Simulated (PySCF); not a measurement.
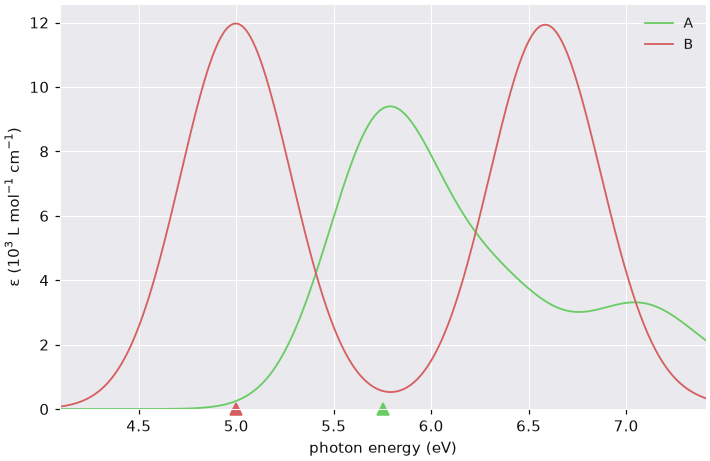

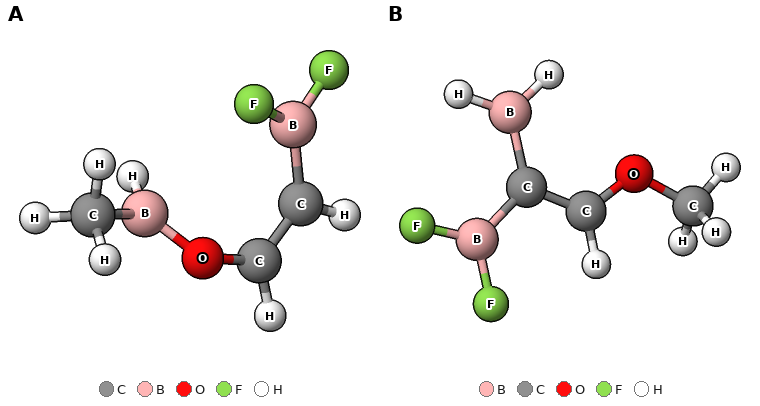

Related molecules: A is C₃H₆B₂F₂O, SMILES CBO/C=C\B(F)F; B is C₃H₆B₂F₂O, SMILES B/C(=C\OC)B(F)F. Vertical TDDFT absorption, B3LYP/def2-SVPD, PySCF 2.14.0, at a GFN2-xTB geometry (no frequency check); Gaussians of 1/e half-width 0.40 eV, triangles mark S1, and the range ends where the computed states of one molecule run out.

How does the lowest singlet move?

A: 5.75 eV (f = 0.219, mainly HOMO → LUMO (80 %)); B: 5.00 eV (f = 0.294, mainly HOMO → LUMO (96 %)). From A to B it shifts 0.76 eV to the red.

And the brightest state of each within the range drawn?

A: S1 at 5.75 eV, f = 0.22; B: S1 at 5.00 eV, f = 0.29.

Caveats, for all or some of the runs: core orbitals are frozen in the response; one conformer of a flexible molecule; the tight-binding geometry is rougher than a DFT one and adds to the error.

Time and hardware: two timed runs behind this (TDDFT B3LYP/def2-SVPD; inputs of 14 atoms) needed 42 s of wall time each, on one thread of Arm Neoverse V1. The hosts were shared with other jobs.
